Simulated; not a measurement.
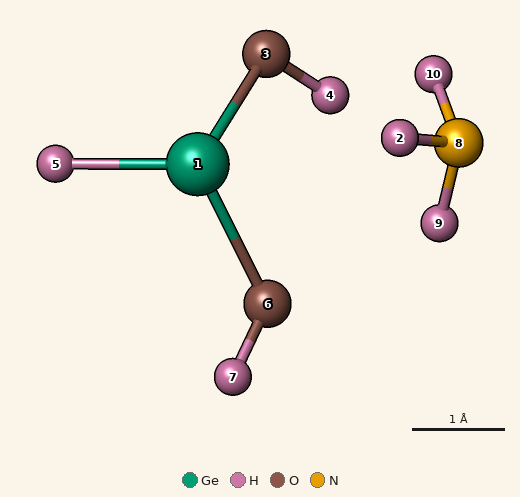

*The starting structure (ball-and-stick view, seen at a tilt; atoms are numbered from 1 in the order of the input). Sticks mark near contacts.*

Bond lengths as drawn: Ge–H 1.60 Å, Ge–O 1.81 to 1.83 Å, H–N 1.03 Å and H–O 0.98 Å.

Nudged elastic band of GeNH$_{6}$O$_{2}$ (part 1 of 2)

GeNH$_{6}$O$_{2}$, multiplicity 2, computed with UKS PBE/def2-SVP.

The run did not end well. It belongs to a series of runs on one base structure; here: band between the two ends.

### Log
```
Engine: dft, aarch64-unknown-linux-gnu
Functional definition: PBE
  parameter kappa = 0.804
  parameter beta = 0.06672455060314922
  exchange = pbe_x(kappa = kappa, mu = beta*pi^2/3)
  correlation = pbe_c(beta = beta)
1157 factors; their error is unknown
mean field evaluation 1: about -62157.1292 eV, gradient 6.7e1 eV
mean field evaluation 2: about -62058.0699 eV, gradient 1.5e2 eV
mean field evaluation 4: about -62173.3795 eV, gradient 8.9e0 eV
mean field evaluation 8: about -62173.8123 eV, gradient 1.9e-1 eV
mean field evaluation 16: about -62173.7506 eV, gradient 6.5e-4 eV
mean field -62173.75060660 eV, -2284.8431919109 hartree, gradient 5.5e-5 eV, S^2 0.752129; 0 other end points of the search recorded, 0 dependent functions left out
the calculation of the forces begins
reference -62173.75064238 eV, -2284.8431932257 hartree; 31, 30 occupied and 73, 74 virtual orbitals, 1157 factors
1157 factors; their error is unknown
mean field evaluation 32: about -62174.0563 eV, gradient 2.9e-2 eV
mean field -62174.05626098 eV, -2284.8544245020 hartree, gradient 5.3e-5 eV, S^2 0.751813; 0 other end points of the search recorded, 0 dependent functions left out
[... from here on the field's lines of each further geometry are left out, up to the last ...]
NEB iter   1: max|band force component| = 1.047e2 eV/Å  barrier→ = 24.9449 eV  barrier← = 25.2506 eV  Δτ_max = 0.2000 Å  (367 SCF iters)
NEB iter   2: max|band force component| = 5.251e1 eV/Å  barrier→ = 11.3920 eV  barrier← = 11.6977 eV  Δτ_max = 0.2000 Å  (254 SCF iters)
NEB iter   3: max|band force component| = 2.215e1 eV/Å  barrier→ = 4.6094 eV  barrier← = 4.9151 eV  Δτ_max = 0.2000 Å  (243 SCF iters)
NEB iter   4: max|band force component| = 8.917e0 eV/Å  barrier→ = 1.5441 eV  barrier← = 1.8498 eV  Δτ_max = 0.2000 Å  (258 SCF iters)
NEB iter   5: max|band force component| = 3.935e0 eV/Å  barrier→ = 0.4390 eV  barrier← = 0.7446 eV  Δτ_max = 0.2000 Å  (252 SCF iters)
NEB iter   6: max|band force component| = 2.758e0 eV/Å  barrier→ = 0.2463 eV  barrier← = 0.5520 eV  Δτ_max = 0.2000 Å  (239 SCF iters)
NEB iter   7: max|band force component| = 1.847e0 eV/Å  barrier→ = 0.2338 eV  barrier← = 0.5395 eV  Δτ_max = 0.1990 Å  (238 SCF iters)
NEB iter   8: max|band force component| = 9.979e-1 eV/Å  barrier→ = 0.2110 eV  barrier← = 0.5167 eV  Δτ_max = 0.2000 Å  (235 SCF iters)
NEB iter   9: max|band force component| = 1.837e0 eV/Å  barrier→ = 0.2225 eV  barrier← = 0.5282 eV  Δτ_max = 0.1004 Å  (246 SCF iters)
NEB iter  10: max|band force component| = 3.493e-1 eV/Å  barrier→ = 0.2246 eV  barrier← = 0.5303 eV  CI = image 5  Δτ_max = 0.2000 Å  (225 SCF iters)
NEB iter  11: max|band force component| = 2.609e-1 eV/Å  barrier→ = 0.1999 eV  barrier← = 0.5055 eV  CI = image 5  Δτ_max = 0.1994 Å  (233 SCF iters)
NEB iter  12: max|band force component| = 4.065e-1 eV/Å  barrier→ = 0.1644 eV  barrier← = 0.4701 eV  CI = image 5  Δτ_max = 0.1009 Å  (234 SCF iters)
NEB iter  13: max|band force component| = 3.313e-1 eV/Å  barrier→ = 0.1517 eV  barrier← = 0.4573 eV  CI = image 5  Δτ_max = 0.1004 Å  (228 SCF iters)
NEB iter  14: max|band force component| = 2.988e-1 eV/Å  barrier→ = 0.1477 eV  barrier← = 0.4533 eV  CI = image 5  Δτ_max = 0.1997 Å  (224 SCF iters)
NEB iter  15: max|band force component| = 2.910e-1 eV/Å  barrier→ = 0.1489 eV  barrier← = 0.4545 eV  CI = image 5  Δτ_max = 0.1985 Å  (226 SCF iters)
NEB iter  16: max|band force component| = 3.071e-1 eV/Å  barrier→ = 0.1625 eV  barrier← = 0.4682 eV  CI = image 5  Δτ_max = 0.1994 Å  (226 SCF iters)
NEB iter  17: max|band force component| = 2.876e-1 eV/Å  barrier→ = 0.1457 eV  barrier← = 0.4513 eV  CI = image 5  Δτ_max = 0.1984 Å  (229 SCF iters)
NEB iter  18: max|band force component| = 3.300e-1 eV/Å  barrier→ = 0.1638 eV  barrier← = 0.4695 eV  CI = image 5  Δτ_max = 0.1006 Å  (224 SCF iters)
NEB iter  19: max|band force component| = 2.224e-1 eV/Å  barrier→ = 0.1557 eV  barrier← = 0.4614 eV  CI = image 5  Δτ_max = 0.1007 Å  (222 SCF iters)
NEB iter  20: max|band force component| = 2.067e-1 eV/Å  barrier→ = 0.1542 eV  barrier← = 0.4598 eV  CI = image 5  Δτ_max = 0.1000 Å  (222 SCF iters)
NEB iter  21: max|band force component| = 1.759e-1 eV/Å  barrier→ = 0.1492 eV  barrier← = 0.4548 eV  CI = image 5  Δτ_max = 0.0998 Å  (220 SCF iters)
NEB iter  22: max|band force component| = 1.744e-1 eV/Å  barrier→ = 0.1420 eV  barrier← = 0.4477 eV  CI = image 5  Δτ_max = 0.1002 Å  (222 SCF iters)
NEB iter  23: max|band force component| = 1.771e-1 eV/Å  barrier→ = 0.1246 eV  barrier← = 0.4302 eV  CI = image 5  Δτ_max = 0.0999 Å  (221 SCF iters)
NEB iter  24: max|band force component| = 1.756e-1 eV/Å  barrier→ = 0.1099 eV  barrier← = 0.4155 eV  CI = image 5  Δτ_max = 0.1000 Å  (221 SCF iters)
NEB iter  25: max|band force component| = 1.760e-1 eV/Å  barrier→ = 0.0999 eV  barrier← = 0.4056 eV  CI = image 5  Δτ_max = 0.1997 Å  (221 SCF iters)
NEB iter  26: max|band force component| = 3.001e-1 eV/Å  barrier→ = 0.1266 eV  barrier← = 0.4322 eV  CI = image 5  Δτ_max = 0.1003 Å  (222 SCF iters)
NEB iter  27: max|band force component| = 2.960e-1 eV/Å  barrier→ = 0.1169 eV  barrier← = 0.4225 eV  CI = image 5  Δτ_max = 0.1992 Å  (223 SCF iters)
NEB iter  28: max|band force component| = 2.962e-1 eV/Å  barrier→ = 0.1253 eV  barrier← = 0.4310 eV  CI = image 5  Δτ_max = 0.1003 Å  (231 SCF iters)
NEB iter  29: max|band force component| = 2.981e-1 eV/Å  barrier→ = 0.1343 eV  barrier← = 0.4400 eV  CI = image 5  Δτ_max = 0.0502 Å  (222 SCF iters)
NEB iter  30: max|band force component| = 2.949e-1 eV/Å  barrier→ = 0.1231 eV  barrier← = 0.4288 eV  CI = image 5  Δτ_max = 0.1005 Å  (225 SCF iters)
NEB iter  31: max|band force component| = 3.507e-1 eV/Å  barrier→ = 0.1040 eV  barrier← = 0.4097 eV  CI = image 5  Δτ_max = 0.2000 Å  (225 SCF iters)
NEB iter  32: max|band force component| = 4.136e-1 eV/Å  barrier→ = 0.0746 eV  barrier← = 0.3802 eV  CI = image 5  Δτ_max = 0.2000 Å  (228 SCF iters)
NEB iter  33: max|band force component| = 4.039e-1 eV/Å  barrier→ = 0.0460 eV  barrier← = 0.3517 eV  CI = image 5  Δτ_max = 0.1929 Å  (227 SCF iters)
NEB iter  34: max|band force component| = 3.249e0 eV/Å  barrier→ = 0.0156 eV  barrier← = 0.3212 eV  CI = image 1  Δτ_max = 0.2000 Å  (226 SCF iters)
NEB iter  35: max|band force component| = 8.794e-1 eV/Å  barrier→ = 0.1181 eV  barrier← = 0.4237 eV  CI = image 5  Δτ_max = 0.1992 Å  (231 SCF iters)
NEB iter  36: max|band force component| = 4.524e-1 eV/Å  barrier→ = 0.0766 eV  barrier← = 0.3823 eV  CI = image 5  Δτ_max = 0.1967 Å  (233 SCF iters)
NEB iter  37: max|band force component| = 3.102e-1 eV/Å  barrier→ = 0.0511 eV  barrier← = 0.3568 eV  CI = image 5  Δτ_max = 0.1976 Å  (226 SCF iters)
NEB iter  38: max|band force component| = 3.044e0 eV/Å  barrier→ = 0.0100 eV  barrier← = 0.3157 eV  CI = image 1  Δτ_max = 0.0998 Å  (229 SCF iters)
NEB iter  39: max|band force component| = 5.218e-1 eV/Å  barrier→ = 0.0541 eV  barrier← = 0.3597 eV  CI = image 5  Δτ_max = 0.1973 Å  (229 SCF iters)
NEB iter  40: max|band force component| = 2.581e0 eV/Å  barrier→ = 0.0077 eV  barrier← = 0.3134 eV  CI = image 1  Δτ_max = 0.2000 Å  (225 SCF iters)
NEB iter  41: max|band force component| = 9.800e-1 eV/Å  barrier→ = 0.1775 eV  barrier← = 0.4831 eV  CI = image 5  Δτ_max = 0.1978 Å  (232 SCF iters)
NEB iter  42: max|band force component| = 5.440e-1 eV/Å  barrier→ = 0.1106 eV  barrier← = 0.4163 eV  CI = image 5  Δτ_max = 0.1970 Å  (233 SCF iters)
NEB iter  43: max|band force component| = 4.305e-1 eV/Å  barrier→ = 0.0257 eV  barrier← = 0.3314 eV  CI = image 5  Δτ_max = 0.2000 Å  (224 SCF iters)
NEB iter  44: max|band force component| = 2.118e0 eV/Å  barrier→ = 0.0126 eV  barrier← = 0.3182 eV  CI = image 1  Δτ_max = 0.0998 Å  (225 SCF iters)
NEB iter  45: max|band force component| = 9.553e-1 eV/Å  barrier→ = 0.0263 eV  barrier← = 0.3320 eV  CI = image 5  Δτ_max = 0.2000 Å  (224 SCF iters)
NEB iter  46: max|band force component| = 1.680e0 eV/Å  barrier→ = 0.0151 eV  barrier← = 0.3208 eV  CI = image 1  Δτ_max = 0.1958 Å  (229 SCF iters)
NEB iter  47: max|band force component| = 1.565e0 eV/Å  barrier→ = 0.0685 eV  barrier← = 0.3742 eV  CI = image 5  Δτ_max = 0.1989 Å  (229 SCF iters)
NEB iter  48: max|band force component| = 1.933e0 eV/Å  barrier→ = 0.0189 eV  barrier← = 0.3246 eV  CI = image 1  Δτ_max = 0.1875 Å  (229 SCF iters)
NEB iter  49: max|band force component| = 9.572e-1 eV/Å  barrier→ = 0.1522 eV  barrier← = 0.4578 eV  CI = image 5  Δτ_max = 0.1977 Å  (228 SCF iters)
NEB iter  50: max|band force component| = 1.675e0 eV/Å  barrier→ = 0.0211 eV  barrier← = 0.3268 eV  CI = image 1  Δτ_max = 0.1951 Å  (231 SCF iters)
NEB iter  51: max|band force component| = 1.536e0 eV/Å  barrier→ = 0.4107 eV  barrier← = 0.7164 eV  CI = image 5  Δτ_max = 0.1961 Å  (235 SCF iters)
NEB iter  52: max|band force component| = 9.800e-1 eV/Å  barrier→ = 0.1991 eV  barrier← = 0.5047 eV  CI = image 5  Δτ_max = 0.2000 Å  (233 SCF iters)
NEB iter  53: max|band force component| = 1.485e0 eV/Å  barrier→ = 0.0298 eV  barrier← = 0.3355 eV  CI = image 1  Δτ_max = 0.1993 Å  (228 SCF iters)
NEB iter  54: max|band force component| = 9.168e-1 eV/Å  barrier→ = 0.1232 eV  barrier← = 0.4288 eV  CI = image 5  Δτ_max = 0.2000 Å  (228 SCF iters)
NEB iter  55: max|band force component| = 1.467e0 eV/Å  barrier→ = 0.0274 eV  barrier← = 0.3330 eV  CI = image 1  Δτ_max = 0.1994 Å  (222 SCF iters)
NEB iter  56: max|band force component| = 9.948e-1 eV/Å  barrier→ = 0.1839 eV  barrier← = 0.4895 eV  CI = image 5  Δτ_max = 0.2000 Å  (224 SCF iters)
NEB iter  57: max|band force component| = 1.379e0 eV/Å  barrier→ = 0.0513 eV  barrier← = 0.3569 eV  CI = image 6  Δτ_max = 0.1978 Å  (237 SCF iters)
NEB iter  58: max|band force component| = 1.002e0 eV/Å  barrier→ = 0.0407 eV  barrier← = 0.3464 eV  CI = image 5  Δτ_max = 0.2000 Å  (225 SCF iters)
NEB iter  59: max|band force component| = 8.828e-1 eV/Å  barrier→ = 0.0271 eV  barrier← = 0.3328 eV  CI = image 1  Δτ_max = 0.2000 Å  (232 SCF iters)
the calculation of the forces begins
reference -62173.76732016 eV, -2284.8438061228 hartree; 31, 30 occupied and 73, 74 virtual orbitals, 1157 factors
these checks for a lower state are left out or cut short: starts, cluster_reference, orbital_swaps, neighbouring_geometries, increment
1157 factors; their error is unknown
mean field evaluation 3136: about -62174.1165 eV, gradient 4.9e-2 eV
mean field -62174.05622820 eV, -2284.8544232974 hartree, gradient 1.3e-5 eV, S^2 0.751816; 0 other end points of the search recorded, 0 dependent functions left out
the calculation of the forces begins
reference -62174.05626849 eV, -2284.8544247780 hartree; 31, 30 occupied and 73, 74 virtual orbitals, 1157 factors
NEB iter  60: max|band force component| = 1.644e0 eV/Å  barrier→ = 0.0133 eV  barrier← = 0.3189 eV  CI = image 1  Δτ_max = 0.1980 Å  (230 SCF iters)
```

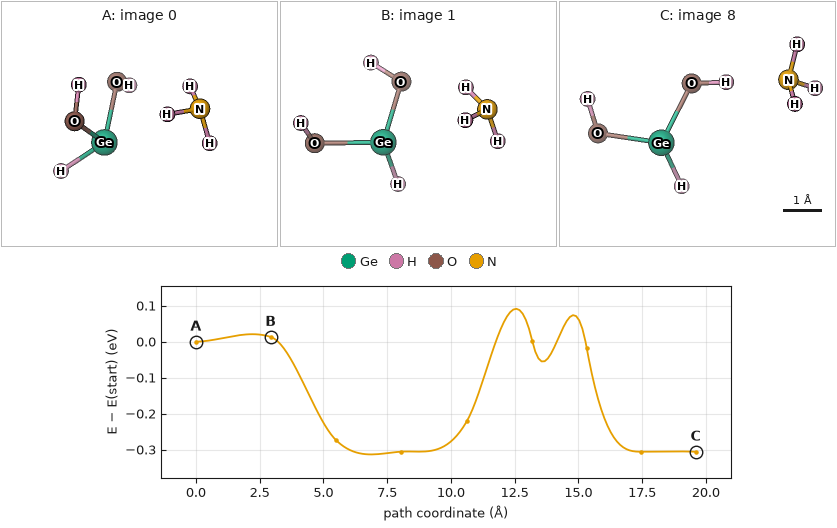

*Images of the last band (counted from 0; ball-and-stick, seen at a tilt) above the energy along the path; the line is a cubic interpolation that uses the forces.*

The highest image is number 1, 0.013 eV above the start and 0.319 eV above the end (the climbing image); the end lies 0.306 eV below the start. A further maximum stands at image 5, 0.002 eV from the start. The path is 19.59 Å long. The band had not converged after 60 iterations.

Timing: the PBE/def2-SVP path search behind this (10 atoms in its input) lasted 10 min of wall time on 4 threads of Arm Neoverse V1, with a peak memory of 0.24 GiB. The command was `dft run input.yaml --threads 4 --pin off --max-ram 5120MiB --backend cpu --events-out ev --progress --plain --runs-dir out`. The host was shared with other jobs. The program was a development build.
